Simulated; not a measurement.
# Mg3ZrN: one candidate of a structure search, part 2 of 2

The task: take a trial cell of Mg3ZrN to zero force and stress.

DFT PBE, scalar-relativistic, plane waves, PAW.

## (4) Spin check on a coarse mesh

File input.yaml:

```yaml
crystal:
  lattice:
    - [4.4459247137, 0.0, 0.0]
    - [0.0, 4.4459247137, 0.0]
    - [0.0, 0.0, 4.4459247137]
  atoms:
    - { symbol: Mg, position: [0.0, 0.0, 0.5] }
    - { symbol: Mg, position: [0.0, 0.5, 0.0] }
    - { symbol: Mg, position: [0.5, 0.0, 0.0] }
    - { symbol: Zr, position: [0.5, 0.5, 0.5], spin: 1.0 }
    - { symbol: "N", position: [0.0, 0.0, 0.0] }
basis:
  ecutwfc: 420
kpoints:
  mp_grid: { grid: [4, 4, 4] }
hamiltonian:
  xc: pbe
scf:
  occupations: { method: gaussian, width: 0.1 }
  lower_state_search: "off"
output:
  forces: true
  stress: true
  eigenvalues: true
  populations: true
magnetization:
  spin_polarized: true
```

Started as:

```console
dft run input.yaml --threads 1 --pin off --max-ram 2560MiB --backend cpu --events-out ev --progress --plain --runs-dir out
```

The program printed, cut to the lines that bear on the results:

```text
[...]
SCF converged after 18 iterations
Magnetization: 0.0000 μB (23.5000 up, 23.5000 down)
Absolute magnetization: 0.0000 μB (∫|ρ↑−ρ↓|, with the PAW one-centre terms)
Spin contamination: 0.0000 ħ² per cell (⟨S²⟩ above its minimum at these occupations)
Per-site moments (μB) at R_I (Å): [(1.1594839853740724e-7, 0.916971972200625), (1.1594839897719509e-7, 0.916971972200625), (1.1594839893173083e-7, 0.916971972200625), (1.9123583305415427e-5, 1.2967941994021286), (-1.0805997688296036e-6, 0.916971972200625)]
Free energy (F): -10338.538069 eV
[...]
E sigma→0 (E₀):  -10338.531566 eV
Entropy (-TS):   -0.013005 eV (-2.601 meV/atom)
Fermi energy:    8.946531 eV
[...]
--- Forces (eV/Å), atoms counted from 1 ---
  atom   1  Mg     0.00000000     0.00000000     0.00000000
  atom   2  Mg     0.00000000     0.00000000     0.00000000
  atom   3  Mg    -0.00000000    -0.00000000     0.00000000
  atom   4  Zr     0.00000000    -0.00000000    -0.00000000
  atom   5  N     -0.00000000     0.00000000    -0.00000000
[...]
--- Stress (GPa, compression-positive) ---
        0.054286      -0.000000      -0.000000
       -0.000000       0.054286       0.000000
        0.000000       0.000000       0.054286
  P = ⅓ Tr σ = 0.0543 GPa (0.543 kbar)
--- Band table (eV; the first three rows and the last of 20) ---
[...]
--- Löwdin populations: 5 sites ---
  site symbol       q [e]    m [muB]
     0     Mg      8.8417    -0.0000
     1     Mg      8.8417    -0.0000
     2     Mg      8.8417    -0.0000
     3     Zr     12.7849     0.0000
     4      N      6.5757    -0.0000
  spilling = 0.023706 (of n_electrons = 47.000000)
```

Wall time 7.4 s (1 thread of Arm Neoverse V1, shared host); peak memory 0.34 GiB.

Per atom:

```tsv
atom	Löwdin electrons
Mg1	8.84
Mg2	8.84
Mg3	8.84
Zr4	12.78
N5	6.58
```

The Löwdin counts miss 1.11 of the 47 electrons, which the atomic orbitals do not span, so they are no charges.

The same cell is solved with trial moments on Zr. The largest site moment that stays is 0.00 μB and the cell's total 0.00 μB. The workflow keeps spin only above 0.25 μB on a site, so the next run goes without spin.

## (5) Relaxation on the finer mesh

The end of the coarse run is made exact in the group found at a tolerance of 0.06 Å and reduced to its primitive cell.

File input.yaml:

```yaml
crystal:
  lattice:
    - [4.4459247137, 0.0, 0.0]
    - [0.0, 4.4459247137, 0.0]
    - [0.0, 0.0, 4.4459247137]
  atoms:
    - { symbol: Mg, position: [0.0, 0.0, 0.5] }
    - { symbol: Mg, position: [0.0, 0.5, 0.0] }
    - { symbol: Mg, position: [0.5, 0.0, 0.0] }
    - { symbol: Zr, position: [0.5, 0.5, 0.5] }
    - { symbol: "N", position: [0.0, 0.0, 0.0] }
basis:
  ecutwfc: 420
kpoints:
  mp_grid: { grid: [8, 8, 8] }
hamiltonian:
  xc: pbe
scf:
  occupations: { method: gaussian, width: 0.1 }
output:
  forces: true
  stress: true
  eigenvalues: true
  write_density: true
  write_potential: true
  elf: true
  volumetric_format: npy
relax:
  adjacent_minimum: "off"
  f_tol: 0.01
  max_steps: 80
  cell: { stress_tol: 0.05 }
```

Started as:

```console
dft run input.yaml --threads 1 --pin off --max-ram 2560MiB --backend cpu --events-out ev --progress --plain --runs-dir out
```

The program printed, cut to the lines that bear on the results:

```text
Warning: RAYON_NUM_THREADS=1 ignored (pool sized by the plan → 1); use --threads N
[...]
[... 5 set-up lines as earlier in the session ...]
[...]
Crystal: 5 atoms, lattice volume = 87.879 Å³
Basis set: ecut = 420 eV, 1743 PW (Γ), exchange–correlation on 60×60×60 points (8 copies of the dense FFT grid, shifted against one another)
Bands: 29, of which v1, the nominal top of the filled ones, is band 24 counted from 1 (23 counted from 0)
Symmetry: 48 space group operations
Space group: Pm-3m (ITA 221), of the structure as read, at distance tolerance 4.4e-5 Å
k-points: 35 of 512
[...]
        0.003989      -0.000000       0.000000
       -0.000000       0.003989       0.000000
        0.000000       0.000000       0.003989
  P = ⅓ Tr σ = 0.0040 GPa (0.040 kbar)
--- Band table (eV; the first three rows and the last of 35) ---
[...]
--- Relaxed structure (2 steps of the walk, 2 accepted, 1 SCFs on fresh bases) ---
  F+E_penalty+E_count = -10338.52027278 eV   max|allowed force component| = 1.071e-29 eV/Å   (the final SCF, on the basis selected at the relaxed cell)
  cell:  # Å, volume = 87.9500 Å³
    - [4.447117786163947, -1.2005715636398294e-35, 1.4043239177823593e-35]
    - [-1.2005715636398294e-35, 4.447117786163947, 0.0]
    - [1.4043239177823593e-35, 0.0, 4.447117786163947]
  atoms:
    - { symbol: Mg, position: [1.410123564411014e-39, 7.0506178220549486e-40, 0.5] }
    - { symbol: Mg, position: [-7.403148713157991e-39, 0.5, -2.8202471288219706e-39] }
    - { symbol: Mg, position: [0.5, 7.0506178220534e-40, -2.820247128822028e-39] }
    - { symbol: Zr, position: [0.5, 0.5, 0.5] }
    - { symbol: N, position: [-6.733340020062454e-38, 7.0506178220549486e-40, 4.230370693232955e-39] }
```

Wall time 17 s (1 thread of Arm Neoverse V1, shared host); peak memory 0.39 GiB.

The steps of the relaxation:

```
step  energy from step 1 (eV/cell)  largest force component (eV/Å)  pressure (GPa)  volume (Å³)
   1                        0.0000                          0.0000            0.06        87.88
   2                        0.0000                          0.0000            0.00        87.95
   3                       -0.0001                          0.0000            0.00        87.95
```

Step 1 is the start. Step 3 repeats the geometry before it on a plane-wave basis chosen anew for that cell, so its energy need not be comparable with the rows above.

|  | before | after | change |
| --- | --- | --- | --- |
| a (Å) | 4.446 | 4.447 | 0.0 % |
| b (Å) | 4.446 | 4.447 | 0.0 % |
| c (Å) | 4.446 | 4.447 | 0.0 % |
| volume (Å³/atom) | 17.58 | 17.59 | +0.1 % |
| shortest distance (Å) | 2.223 | 2.224 | 0.0 % |
| space group (0.01 Å) | Pm-3m | Pm-3m | same |

Forces and stress were held to the start's 48 operations: a distortion of lower symmetry was not tested.

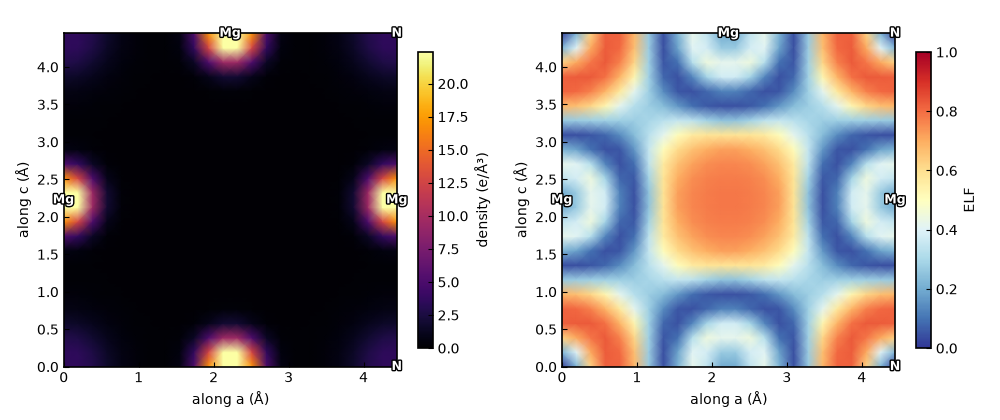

Density (left) and ELF (right) in a lattice plane of the grid's cell (edges 4.45 and 4.45 Å, at 0.000 of the third edge), which holds Mg and N. Only atoms in the plane are labelled; the density scale stops at 22.39 e/Å³. Both are smooth fields of the valence electrons: close to the nuclei they are not physical.

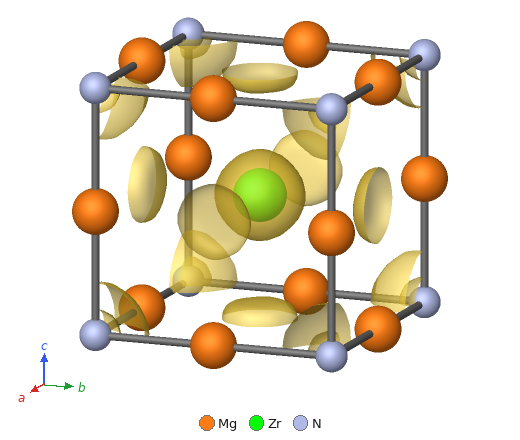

Surface of ELF = 0.72, drawn in one cell.

The highest ELF values outside the cores: 0.83 in the shell around N, 0.6 Å from N; 0.78 between the atoms, 2.1 Å from Mg.

## (6) Summary of results

The summary covers parts 1 to 2. Changes of volume or cell count from the first structure of part 1.

```
                                                              quantity                                                                      value
                                symmetry at the end (tolerance 0.05 Å)                                                space group Pm-3m (No. 221)
                                                     conventional cell  a = 4.447 Å, b = 4.447 Å, c = 4.447 Å, α = 90.00°, β = 90.00°, γ = 90.00°
                                                                volume                                                              17.59 Å³/atom
energy over the elements (uncorrected; H, N, O, F and Cl as molecules)                                                              +0.15 eV/atom
                                                       gap on the mesh                                                               none (metal)
```

What this shows: The symmetry goes from space group Cmmm (No. 65) to space group Pm-3m (No. 221), and the volume per atom grows by 38.9 % from the first guess. With a positive formation energy it can't be a ground state. No finished test with a distortion of lower symmetry is shown, so the end may be a saddle point. A spin-polarised run here lost its starting moments, which speaks against magnetism, though one start doesn't rule it out. Other magnetic orders were not searched.
